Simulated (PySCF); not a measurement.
**Geometry relaxation of C2H8F4N2Zr**

System: C2H8F4N2Zr (ZrF4(en)), SMILES [F][Zr]1([F])([F])([F])<-[NH2]CC[NH2]->1.
Method: PBE0-D3(BJ)/def2-SVP geometry optimisation, gas phase (PySCF 2.14.0).

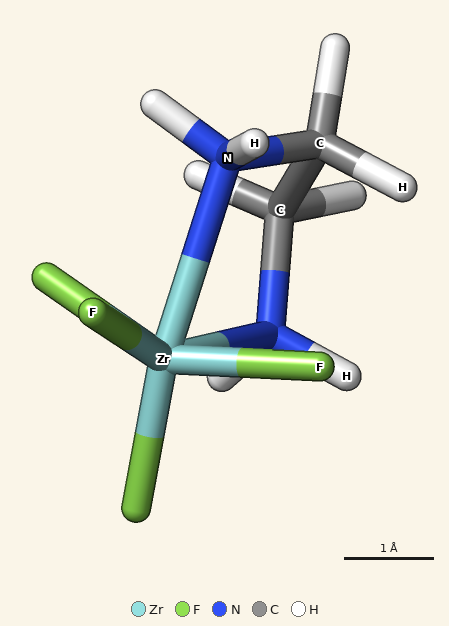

Figure 1. The starting structure (stick view, seen at a tilt). Sticks mark near contacts.

Input file:
```
{"job": {"xc": "PBE0", "basis": "def2-SVP", "d3": "d3bj", "grid": 1, "maxiter": 30, "shake": 0.03, "kind": "geom"}, "charge": 0, "multiplicity": 1}
Zr    -1.165060    -1.300450     0.015800
F     -0.905400    -0.829350     1.819830
F     -0.884060    -0.898440    -1.847530
N      1.176690    -0.941470     0.017500
C      1.374420     0.404490    -0.398410
C      0.416480     1.397210     0.355030
N     -0.917290     1.072220    -0.028110
H      1.448910    -1.137860     0.957640
H      1.448530    -1.615510    -0.568370
H      2.415310     0.698130    -0.111000
H      1.189120     0.501440    -1.419660
H      0.533490     1.221170     1.461920
H      0.625430     2.452490     0.104320
H     -1.204410     1.412570    -0.951870
H     -1.640960     1.423600     0.628210
F     -3.079100    -0.817790    -0.015040
F     -0.860640    -3.043050     0.039990
```

The first line tells a small driver script what to run in PySCF; the rest is the geometry in Å.

Machine: 1 CPU thread, shared host.

Command:
```bash
OMP_NUM_THREADS=1 python <driver script> task.json out
```

The program's output:
```
step   0  E = -636.26402788  max force = 0.116151
step   1  E = -636.30296269  max force = 0.019916
step   2  E = -636.30581776  max force = 0.008947
step   3  E = -636.30648833  max force = 0.010847
step   4  E = -636.30732296  max force = 0.004376
step   5  E = -636.30742507  max force = 0.001071
step   6  E = -636.30747793  max force = 0.001089
step   7  E = -636.30752687  max force = 0.000718
step   8  E = -636.30754152  max force = 0.000557
step   9  E = -636.30755550  max force = 0.000362
optimisation converged
```

Trajectory as extended XYZ (Å, eV, eV/Å), 10 frames, from step=0 to step=9:
```
17
Properties=species:S:1:pos:R:3:forces:R:3 step=0 energy=-17313.62607
Zr   -1.1651   -1.3005    0.0158   -3.5048   5.0908  -1.2051
F    -0.9054   -0.8294    1.8198    0.5422   0.3658   2.1798
F    -0.8841   -0.8984   -1.8475    0.4745   0.0824  -1.0557
N     1.1767   -0.9415    0.0175   -2.8859   2.4749   2.5303
C     1.3744    0.4045   -0.3984    1.3591   1.9643   3.1256
C     0.4165    1.3972    0.3550    1.0665  -0.6097   0.0562
N    -0.9173    1.0722   -0.0281   -2.0475   0.2497   0.4021
H     1.4489   -1.1379    0.9576    0.4389  -0.1080   0.7920
H     1.4485   -1.6155   -0.5684    1.8773  -3.3138  -3.1843
H     2.4153    0.6981   -0.1110   -0.3225   0.2353  -0.7009
H     1.1891    0.5014   -1.4197   -0.1089   0.0775  -2.2265
H     0.5335    1.2212    1.4619   -0.1419   0.3199  -0.8159
H     0.6254    2.4525    0.1043    0.5863  -0.1197   0.1858
H    -1.2044    1.4126   -0.9519    0.3803  -0.1297   0.1352
H    -1.6410    1.4236    0.6282    0.6457  -0.2456  -0.3693
F    -3.0791   -0.8178   -0.0150    0.5302  -0.3612   0.0517
F    -0.8606   -3.0431    0.0400    1.1105  -5.9727   0.0991
17
Properties=species:S:1:pos:R:3:forces:R:3 step=1 energy=-17314.68554
Zr   -1.2603   -1.3295    0.0190   -0.2539  -0.3043   0.0371
F    -0.9527   -0.9443    1.9394    0.0722  -0.0401  -0.6915
F    -0.8805   -0.9022   -1.8782   -0.0130  -0.2387   0.4964
N     1.1424   -0.9025    0.0256   -1.0241  -0.0151  -0.0199
C     1.4062    0.4693   -0.3787    0.1319   0.4530   0.6812
C     0.4481    1.4241    0.3442    0.1897  -0.3328  -0.3202
N    -0.9205    1.0957   -0.0258   -0.4658  -0.2654   0.2638
H     1.4255   -1.1084    0.9798    0.2288  -0.0520   0.0315
H     1.4829   -1.6032   -0.6213    0.4101  -0.0827  -0.0741
H     2.4355    0.7809   -0.1185   -0.0021  -0.0394  -0.2920
H     1.2441    0.5588   -1.4575    0.1166  -0.0882  -0.1720
H     0.5505    1.2701    1.4288   -0.0267   0.1266   0.0220
H     0.7264    2.4628    0.0974   -0.0164   0.0284   0.1090
H    -1.1794    1.4325   -0.9525    0.1507  -0.0939  -0.0921
H    -1.6163    1.4679    0.6210    0.1587   0.1099   0.0904
F    -3.1541   -0.9035   -0.0075    0.4532  -0.1504   0.0030
F    -0.9264   -3.2692    0.0452   -0.1100   0.9851  -0.0726
17
Properties=species:S:1:pos:R:3:forces:R:3 step=2 energy=-17314.76323
Zr   -1.2746   -1.3240   -0.0016    0.3204  -0.3708  -0.0595
F    -0.8768   -0.8477    1.8558   -0.0148  -0.1431   0.1601
F    -0.9329   -0.9894   -1.8997    0.1307   0.0770   0.1191
N     1.1162   -0.8991    0.0273   -0.2638  -0.2487  -0.3003
C     1.4078    0.4758   -0.3625   -0.1360   0.0673   0.1373
C     0.4444    1.4135    0.3527    0.0799  -0.0328  -0.1320
N    -0.9329    1.0799    0.0011   -0.0837  -0.0905  -0.1377
H     1.4144   -1.1050    0.9804    0.0563  -0.0428  -0.0481
H     1.5077   -1.5871   -0.6182    0.1998   0.1315   0.1546
H     2.4415    0.7799   -0.1255    0.0467  -0.0376  -0.0850
H     1.2613    0.5514   -1.4513    0.0529   0.0177   0.0241
H     0.5467    1.2723    1.4373    0.0099   0.0423   0.0622
H     0.7168    2.4559    0.1158   -0.0733   0.0476   0.0367
H    -1.1886    1.4173   -0.9262    0.0529   0.0345  -0.0540
H    -1.6044    1.4646    0.6639    0.0545   0.0562   0.0331
F    -3.1413   -0.9164   -0.0152   -0.3804   0.0323   0.0483
F    -0.9339   -3.2424    0.0264   -0.0521   0.4601   0.0411
17
Properties=species:S:1:pos:R:3:forces:R:3 step=3 energy=-17314.78148
Zr   -1.2860   -1.3163    0.0126    0.1133  -0.1096   0.2469
F    -0.9077   -0.9963    1.8979    0.0913   0.1937   0.1643
F    -0.8499   -0.9090   -1.8333    0.0289   0.0322  -0.5578
N     1.0964   -0.9037    0.0164    0.1788  -0.1456  -0.0422
C     1.4015    0.4765   -0.3577   -0.1354  -0.1004  -0.2200
C     0.4373    1.4168    0.3399    0.0197   0.0793   0.0283
N    -0.9412    1.0765   -0.0100    0.0551   0.0347   0.1322
H     1.4188   -1.1212    0.9601    0.0222  -0.0023  -0.0086
H     1.5339   -1.5635   -0.6318   -0.0333   0.0878   0.1620
H     2.4423    0.7682   -0.1429    0.0376  -0.0116   0.0812
H     1.2651    0.5436   -1.4506   -0.0136   0.0652   0.0918
H     0.5317    1.3017    1.4295    0.0475  -0.0119   0.0486
H     0.6989    2.4612    0.0973   -0.0329   0.0140  -0.0057
H    -1.1786    1.3994   -0.9485   -0.0311  -0.0532   0.0187
H    -1.6010    1.4892    0.6471   -0.0208   0.1057  -0.0319
F    -3.1606   -0.9203    0.0056   -0.3471   0.0416  -0.0267
F    -0.9296   -3.2035    0.0286    0.0199  -0.2196  -0.0811
17
Properties=species:S:1:pos:R:3:forces:R:3 step=4 energy=-17314.80419
Zr   -1.2860   -1.3245    0.0056   -0.2181   0.1673  -0.0159
F    -0.8877   -0.9366    1.8838    0.0060   0.0162  -0.0145
F    -0.8842   -0.9446   -1.8745   -0.0036   0.0171   0.0473
N     1.1033   -0.9079    0.0162   -0.0165  -0.0846  -0.0686
C     1.3997    0.4743   -0.3573   -0.0206   0.0055  -0.0665
C     0.4402    1.4171    0.3479    0.0267   0.0030   0.0443
N    -0.9389    1.0795   -0.0004   -0.0099  -0.0404   0.0484
H     1.4242   -1.1215    0.9607   -0.0082   0.0112   0.0160
H     1.5479   -1.5658   -0.6241    0.0311   0.0251   0.0416
H     2.4411    0.7643   -0.1362    0.0026  -0.0052   0.0269
H     1.2622    0.5520   -1.4472   -0.0122   0.0231   0.0177
H     0.5420    1.2973    1.4380    0.0073  -0.0055  -0.0153
H     0.6975    2.4633    0.1072    0.0036  -0.0125  -0.0118
H    -1.1803    1.4051   -0.9368   -0.0050  -0.0151  -0.0022
H    -1.5961    1.4961    0.6580   -0.0151   0.0398  -0.0399
F    -3.1834   -0.9338    0.0014    0.2250  -0.0759   0.0022
F    -0.9302   -3.2149    0.0180    0.0070  -0.0691  -0.0099
17
Properties=species:S:1:pos:R:3:forces:R:3 step=5 energy=-17314.80697
Zr   -1.2867   -1.3231    0.0057    0.0454   0.0435  -0.0061
F    -0.8889   -0.9263    1.8833    0.0067  -0.0058  -0.0191
F    -0.8878   -0.9372   -1.8737   -0.0074   0.0183   0.0383
N     1.1021   -0.9105    0.0140   -0.0156  -0.0531  -0.0551
C     1.3972    0.4726   -0.3585    0.0143   0.0148  -0.0099
C     0.4405    1.4152    0.3500    0.0055  -0.0053   0.0181
N    -0.9397    1.0797    0.0016   -0.0171  -0.0195   0.0430
H     1.4214   -1.1224    0.9598   -0.0092   0.0172   0.0106
H     1.5521   -1.5668   -0.6232    0.0309   0.0054   0.0189
H     2.4386    0.7611   -0.1334   -0.0030  -0.0006   0.0027
H     1.2589    0.5564   -1.4473   -0.0047  -0.0018   0.0037
H     0.5446    1.2941    1.4393   -0.0040  -0.0041  -0.0066
H     0.6999    2.4603    0.1079   -0.0009  -0.0021  -0.0048
H    -1.1799    1.4026   -0.9360    0.0104  -0.0129  -0.0130
H    -1.5979    1.5018    0.6555   -0.0029   0.0304  -0.0223
F    -3.1742   -0.9416    0.0023   -0.0414  -0.0207   0.0014
F    -0.9288   -3.2165    0.0127   -0.0070  -0.0039   0.0002
17
Properties=species:S:1:pos:R:3:forces:R:3 step=6 energy=-17314.80841
Zr   -1.2885   -1.3215    0.0064    0.0518   0.0025   0.0069
F    -0.8867   -0.9256    1.8823    0.0093  -0.0052   0.0014
F    -0.8930   -0.9245   -1.8696   -0.0047   0.0169  -0.0075
N     1.1014   -0.9129    0.0113    0.0184  -0.0287  -0.0305
C     1.3966    0.4712   -0.3584    0.0088   0.0068   0.0031
C     0.4404    1.4131    0.3513   -0.0076   0.0042   0.0037
N    -0.9408    1.0793    0.0034   -0.0075   0.0045   0.0319
H     1.4194   -1.1228    0.9582   -0.0185   0.0155   0.0079
H     1.5613   -1.5656   -0.6223    0.0124  -0.0102   0.0068
H     2.4378    0.7588   -0.1312   -0.0031   0.0025  -0.0014
H     1.2589    0.5581   -1.4469   -0.0035  -0.0049  -0.0023
H     0.5446    1.2930    1.4405   -0.0011  -0.0075   0.0015
H     0.7006    2.4575    0.1075   -0.0019   0.0041   0.0010
H    -1.1773    1.3972   -0.9369    0.0125  -0.0155  -0.0128
H    -1.5982    1.5110    0.6519   -0.0012   0.0207  -0.0137
F    -3.1777   -0.9520    0.0062   -0.0560  -0.0107   0.0013
F    -0.9275   -3.2148    0.0066   -0.0080   0.0047   0.0025
17
Properties=species:S:1:pos:R:3:forces:R:3 step=7 energy=-17314.80974
Zr   -1.2912   -1.3191    0.0081    0.0277  -0.0259  -0.0022
F    -0.8797   -0.9272    1.8822    0.0039  -0.0017   0.0090
F    -0.9052   -0.9023   -1.8656   -0.0027  -0.0002  -0.0209
N     1.1016   -0.9174    0.0079    0.0369   0.0243   0.0036
C     1.3960    0.4689   -0.3579    0.0000  -0.0042   0.0176
C     0.4403    1.4110    0.3529   -0.0109  -0.0019  -0.0147
N    -0.9420    1.0806    0.0047   -0.0026   0.0269   0.0192
H     1.4130   -1.1227    0.9582   -0.0242   0.0066   0.0042
H     1.5755   -1.5670   -0.6184   -0.0084  -0.0173  -0.0052
H     2.4364    0.7562   -0.1271    0.0006   0.0033  -0.0089
H     1.2597    0.5588   -1.4462   -0.0005  -0.0048  -0.0072
H     0.5439    1.2917    1.4421    0.0016  -0.0078   0.0030
H     0.7019    2.4546    0.1066    0.0017   0.0039   0.0099
H    -1.1703    1.3868   -0.9419    0.0118  -0.0190  -0.0082
H    -1.5984    1.5302    0.6420   -0.0002   0.0044  -0.0055
F    -3.1854   -0.9722    0.0140   -0.0278  -0.0014   0.0048
F    -0.9247   -3.2115   -0.0014   -0.0069   0.0148   0.0015
17
Properties=species:S:1:pos:R:3:forces:R:3 step=8 energy=-17314.81014
Zr   -1.2921   -1.3183    0.0092    0.0036  -0.0182  -0.0077
F    -0.8777   -0.9262    1.8827    0.0008  -0.0016   0.0058
F    -0.9103   -0.8978   -1.8650   -0.0006  -0.0050  -0.0121
N     1.1018   -0.9179    0.0085    0.0253   0.0286   0.0044
C     1.3965    0.4682   -0.3577   -0.0021  -0.0109   0.0134
C     0.4408    1.4107    0.3527   -0.0076   0.0003  -0.0133
N    -0.9416    1.0820    0.0032    0.0014   0.0212   0.0104
H     1.4070   -1.1204    0.9614   -0.0164   0.0007   0.0030
H     1.5789   -1.5690   -0.6140   -0.0095  -0.0110   0.0000
H     2.4367    0.7561   -0.1263    0.0021   0.0020  -0.0087
H     1.2609    0.5577   -1.4462   -0.0002  -0.0033  -0.0046
H     0.5436    1.2907    1.4419    0.0005  -0.0057   0.0021
H     0.7039    2.4540    0.1067    0.0003   0.0044   0.0107
H    -1.1650    1.3811   -0.9468    0.0072  -0.0146  -0.0058
H    -1.5985    1.5391    0.6347   -0.0002   0.0011  -0.0046
F    -3.1889   -0.9806    0.0163   -0.0024   0.0015   0.0069
F    -0.9246   -3.2100   -0.0010   -0.0024   0.0106   0.0002
17
Properties=species:S:1:pos:R:3:forces:R:3 step=9 energy=-17314.81052
Zr   -1.2932   -1.3170    0.0108   -0.0154  -0.0036  -0.0118
F    -0.8768   -0.9236    1.8840   -0.0026   0.0002   0.0003
F    -0.9140   -0.8980   -1.8649    0.0015  -0.0061   0.0016
N     1.1017   -0.9175    0.0119    0.0000   0.0186   0.0020
C     1.3977    0.4671   -0.3570   -0.0010  -0.0081   0.0034
C     0.4416    1.4111    0.3511    0.0022   0.0013  -0.0059
N    -0.9401    1.0845   -0.0015    0.0038   0.0026   0.0010
H     1.3970   -1.1164    0.9685   -0.0015  -0.0038   0.0021
H     1.5798   -1.5732   -0.6052   -0.0033  -0.0004   0.0069
H     2.4378    0.7554   -0.1260    0.0018   0.0001  -0.0045
H     1.2632    0.5540   -1.4460   -0.0010  -0.0006   0.0007
H     0.5420    1.2898    1.4406   -0.0011  -0.0027  -0.0006
H     0.7071    2.4544    0.1071   -0.0001   0.0011   0.0062
H    -1.1565    1.3733   -0.9563    0.0007  -0.0053  -0.0028
H    -1.5987    1.5500    0.6218   -0.0022   0.0008  -0.0047
F    -3.1917   -0.9867    0.0178    0.0142   0.0061   0.0089
F    -0.9255   -3.2079    0.0037    0.0040  -0.0003  -0.0027
```

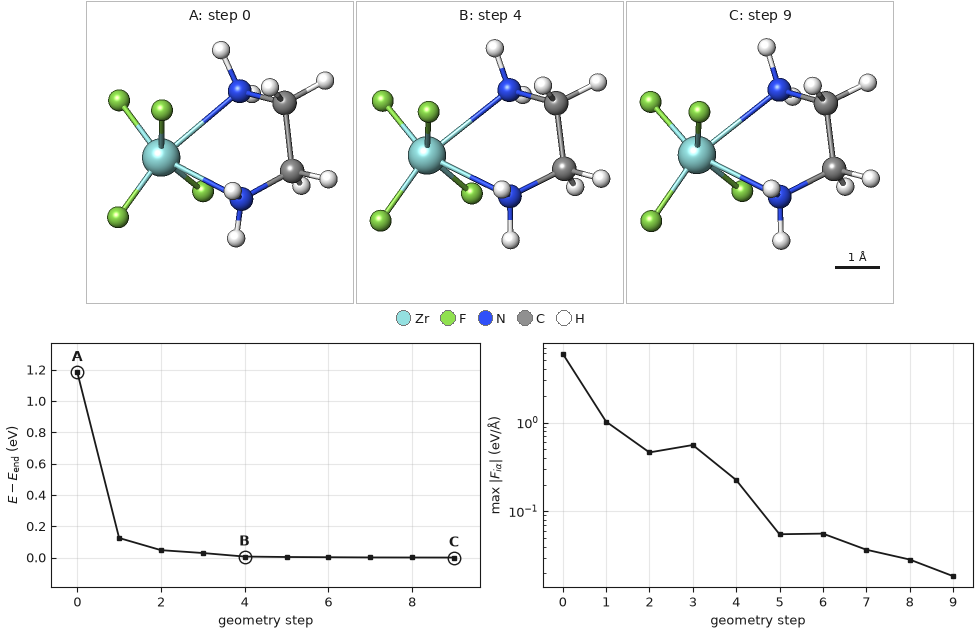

Figure 2. Frames of the relaxation (ball-and-stick view, seen at a tilt) above the curves, on which the letters mark them (steps are counted from 0).

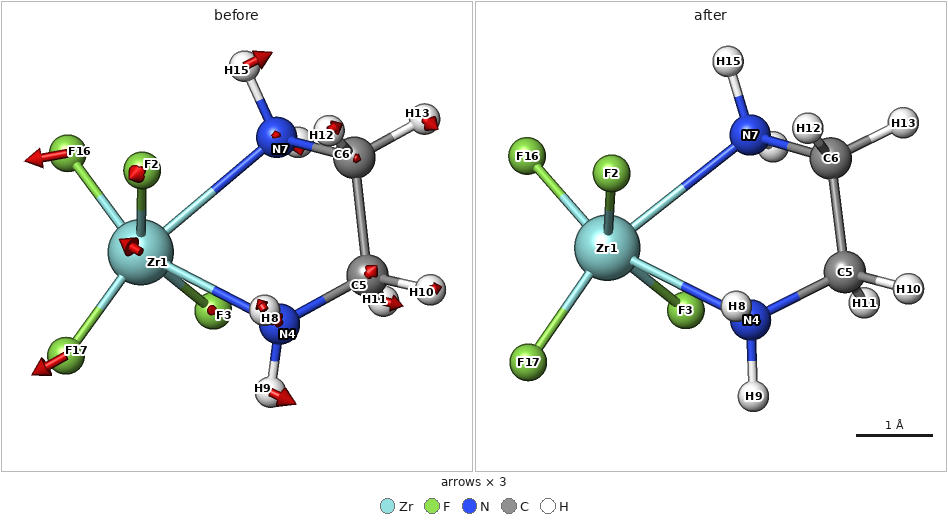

Figure 3. Before (left) and after (right) the relaxation, at one scale (ball-and-stick view, seen at a tilt). The red arrows give the displacements, magnified 3 times. After 9 geometry steps the energy has fallen by 1.184 eV. The largest force component goes from 6 to 0.019 eV/Å. The largest move after the best rigid fit is that of F16, 0.20 Å. Largest moves by element: F 0.20 Å, H 0.14 Å, Zr 0.13 Å, N 0.08 Å, C 0.07 Å. Distances before and after: Zr1–F17 1.769 → 1.926 Å, N4–H9 0.934 → 1.019 Å, Zr1–F2 1.883 → 1.959 Å, Zr1–N4 2.369 → 2.428 Å. Among the angles that change: Zr1–N4–H9 100.3° → 110.9°, N7–Zr1–F16 81.8° → 88.5°, C5–N4–H9 117.3° → 111.2°. (Atoms are counted from 1 in the order of the input.)

Results in brief:

| quantity | value |
| --- | --- |
| outcome | converged |
| total energy | −636.307555 hartree |
| dipole moment | 7.76 D |
| point group | C2 |
| wall time | 8.1 min |
| peak memory | 0.81 GiB |

Hardware: one thread of AMD EPYC 7R43. The machine was shared with other jobs.
